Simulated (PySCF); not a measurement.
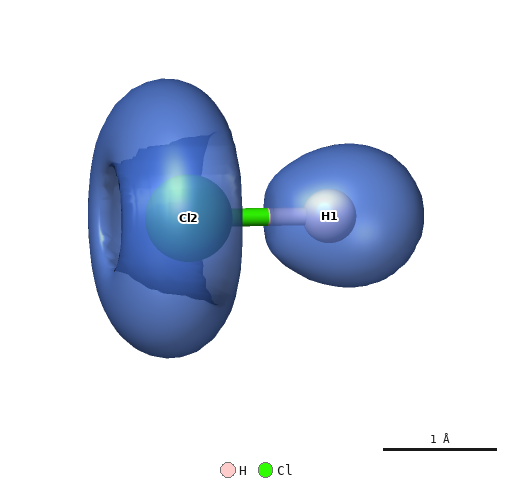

HCl. Isosurface of the electron localisation function at 0.85 (blue), seen from one side. Core shells and regions of very low density are left out.

Theory: PySCF, PBE0/pcseg-2, non-relativistic, at a bond length of 1.280 Å.

Describe the localisation domains.

Answer. The surface consists of one region around a hydrogen nucleus and one ring or bowl of non-bonding electrons around Cl.

Values along some short contacts:
Cl–H (1.28 Å): the ELF climbs to about 1 towards the hydrogen, as it does in any bond to H.
